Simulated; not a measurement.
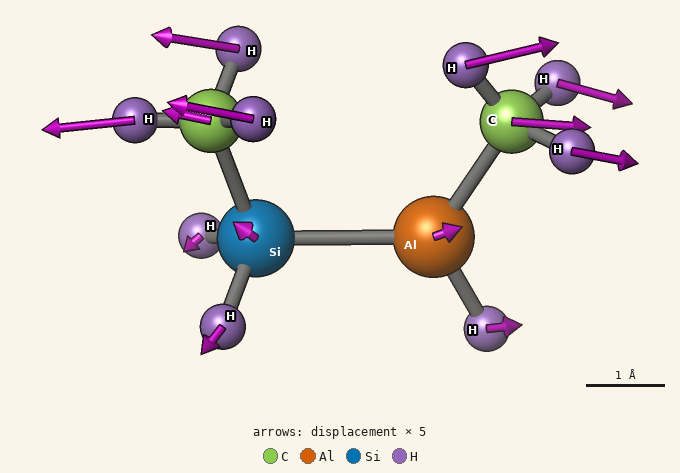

A relaxation of C2H9AlSi (coarse preliminary run). The starting structure is drawn; purple arrows show the displacements, magnified 5 times. The two geometries are superimposed by the best rigid fit.

A ball-and-stick model, seen at a tilt.

The start comes from a force field.

Computed with RKS PBE-D4/def2-SVP. (force threshold 0.03 eV/Å; at most 200 steps)

> What happened in the run?

The largest move after the best rigid fit is that of an H atom, 0.25 Å. By element the largest moves are H 0.25 Å, C 0.21 Å, Si 0.09 Å, Al 0.08 Å. Among the contacts that change: Al–Si 2.328 → 2.468 Å, C–H 0.992 → 1.109 Å, C–H 1.181 → 1.109 Å, H–Si 1.449 → 1.515 Å. Bond angles that change, for instance: H–C–H 114.4° → 108.1°, Si–C–H 104.7° → 110.8°, H–Si–H 110.2° → 105.1°. Over 6 geometry steps the energy falls by 0.601 eV. Largest force component: 6.3 eV/Å at the start, 0.021 eV/Å at the end. The forces were under the threshold at step 3 (counted from 0), but the run went on from there. Cost: 9 s on 4 threads of Arm Neoverse V1, on a shared host.
